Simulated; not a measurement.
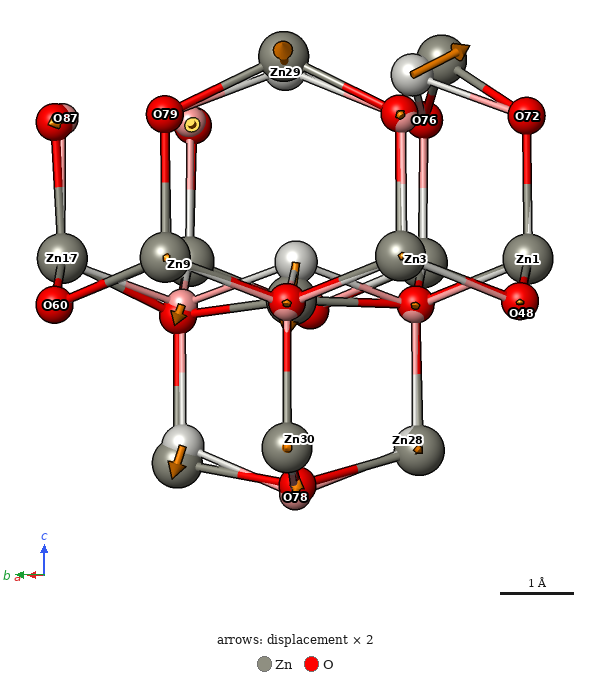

This is a relaxation of a defect cell of composition Zn₄₇O₄₇. The starting structure is drawn faded, the final one solid; orange arrows show the displacements, 2 times their true length.

Style: ball-and-stick. Shown: the atoms within 4.2 Å of the atom that moves most (axes of the cell of the calculation (origin shifted)), from a free direction.

These are results of DFT, PBEsol, PAW, plane waves, not measurements. Settings: plane-wave cutoff 420 eV; k-point mesh 1 × 1 × 1; mesh shifted by (0.25, 0.25, 0.25); collinear spin; atoms relaxed in a fixed cell; force threshold 0.03 eV/Å; at most 80 steps.

### Which element moves most?

Zinc: up to 0.53 Å, against 0.30 Å for oxygen.

### What did the optimiser do to the structure, and how much energy did it gain?

Over 6 geometry steps the energy falls by 2.585 eV per cell of the calculation. The largest force component goes from 1.4 to 0.028 eV/Å. The atom that moves furthest is a Zn atom (0.53 Å roughly along −c). By element the largest moves are Zn 0.53 Å, O 0.30 Å. The cell doesn't change. Among the contacts that change: O–Zn 2.044 → 1.881 Å, O–Zn 2.046 → 1.907 Å, O–Zn 1.992 → 1.881 Å, O–Zn 1.975 → 1.886 Å. Bond angles that change, for instance: Zn–O–Zn 109.4° → 93.0°, Zn–O–Zn 106.9° → 93.1°, O–Zn–O 109.7° → 120.9°. The program noted that the starting moments weren't kept. The run took 9 s on 1 × NVIDIA GB200 with 8 threads of Arm Neoverse-V2, peak memory 2.1 GiB.
